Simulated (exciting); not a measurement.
# Mg2Al: 7 runs along one coordinate

System: Mg2Al (3 atoms in the cell).
Method: Kohn-Sham DFT of a periodic cell, PBE, all-electron LAPW+lo, shipped species files, no spin polarisation (exciting sodium).

The 7 runs differ only in the geometry, by an even scaling of the cell at fixed fractional positions. The structure was made by swapping elements on the sites of another compound; it need not be a known phase.

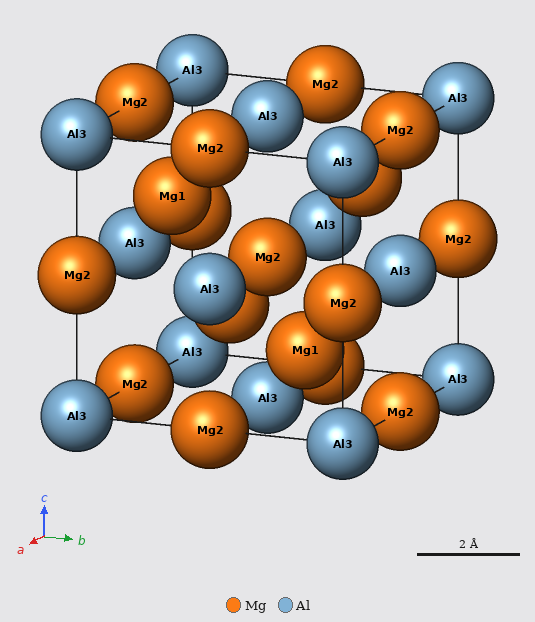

Figure 1. The structure of run 4 (spheres-only view of the cell 4 times as large as that of the calculation, set on its symmetry axes, seen slightly off an axis; atoms are numbered from 1 in the order of the input). An atom can appear more than once, as a periodic image.

**Input of run 4**
```
<input>
  <title>Mg2Al</title>
  <structure speciespath="./" tshift="false">
    <crystal scale="1">
      <basevect>0.000000000000 5.370823500033 5.370823500033</basevect>
      <basevect>5.370823500033 0.000000000000 5.370823500033</basevect>
      <basevect>5.370823500033 5.370823500033 0.000000000000</basevect>
    </crystal>
    <species speciesfile="Mg.xml" rmt="2">
      <atom coord="0.750000000000 0.750000000000 0.750000000000"/>
      <atom coord="0.500000000000 0.500000000000 0.500000000000"/>
    </species>
    <species speciesfile="Al.xml" rmt="2">
      <atom coord="0.000000000000 0.000000000000 0.000000000000"/>
    </species>
  </structure>
  <groundstate do="fromscratch" ngridk="8 8 8" rgkmax="7.5" gmaxvr="14" lmaxapw="10" lmaxmat="10" lmaxvr="8" xctype="GGA_PBE" stype="Fermi Dirac" swidth="0.00183747" nempty="12" ValenceRelativity="iora*" epsengy="1e-05" epspot="1e-05" maxscl="60" tforce="true" outputlevel="normal"/>
</input>
```

Command:
```bash
OMP_NUM_THREADS=1 exciting_smp
```

Lattice vectors (Å) and fractional positions of run 4:
```
   0.000000    2.842117    2.842117
   2.842117    0.000000    2.842117
   2.842117    2.842117    0.000000
Mg  0.750000  0.750000  0.750000
Mg  0.500000  0.500000  0.500000
Al  0.000000  0.000000  0.000000
```

Run 5 has the same physical settings and fractional positions; its lattice vectors (Å) are:
```
   0.000000    2.860940    2.860940
   2.860940    0.000000    2.860940
   2.860940    2.860940    0.000000
```

**Results, with one run withheld**

| run | volume per atom (Å³) | free energy per atom, from the lowest run given (meV) |
| --- | --- | --- |
| 1 | 14.387 | 489.00 |
| 2 | 14.693 | 390.39 |
| 3 | 14.999 | 299.28 |
| 4 | 15.305 | 215.01 |
| 5 | 15.611 | ? |
| 6 | 15.917 | 65.70 |
| 7 | 16.223 | 0.00 |

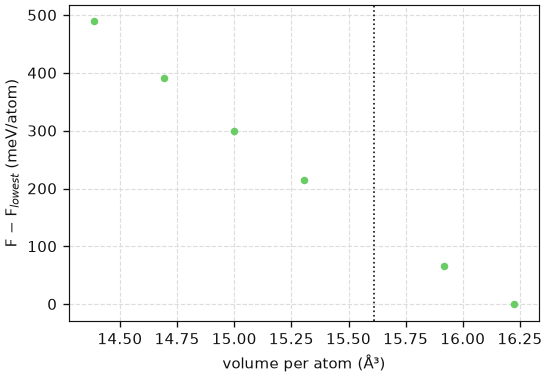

Figure 2. Free energy per atom of the runs given; the dotted line marks run 5.

Fit the runs given and predict run 5.

A cubic polynomial in V^(−2/3) (the Birch–Murnaghan form), fitted to the 6 runs given, misses them by at most 0.05 meV per atom. With x = V^(−2/3) − 0.16275 Å⁻², it reads F = 234.85 + 37855 x + 4.0697e+05 x² − 2.3278e+06 x³ (meV per atom). At run 5 it gives 137.28 meV per atom, and the run itself gives 137.24. The fit has no minimum inside this range.

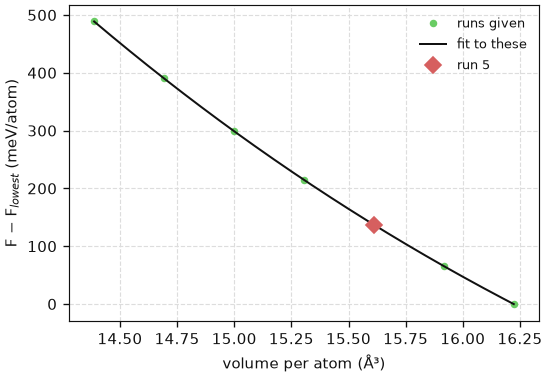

Figure 3. The fit and the withheld run.

**Some lines of the output (run 5)**
```
[...]
 DOS at Fermi energy (states/Ha/cell)       :        34.37659649
 Absolute change in total energy   (target) :  0.166211E-04  ( 0.100000E-04)
 Total energy                               :      -643.37260114
 Fermi energy                               :         0.23768531
 DOS at Fermi energy (states/Ha/cell)       :        34.37662904
 Absolute change in total energy   (target) :  0.211327E-04  ( 0.100000E-04)
 Total energy                               :      -643.37259603
 DOS at Fermi energy (states/Ha/cell)       :        34.37657189
 Absolute change in total energy   (target) :  0.511009E-05  ( 0.100000E-04)
 Total energy                               :      -643.37259646
 DOS at Fermi energy (states/Ha/cell)       :        34.37660450
 Absolute change in total energy   (target) :  0.427353E-06  ( 0.100000E-04)
 Total energy                               :      -643.37259645
 DOS at Fermi energy (states/Ha/cell)       :        34.37659758
```

Wall time of the runs with 3 atoms in the input: PBE equation of state (6 runs), 1.8 to 3.6 min each; PBE single point, 2.2 min. They ran on one thread of Arm Neoverse V2. The times give a sense of scale, and aren't a controlled comparison. The hosts were shared, so the times are rough.
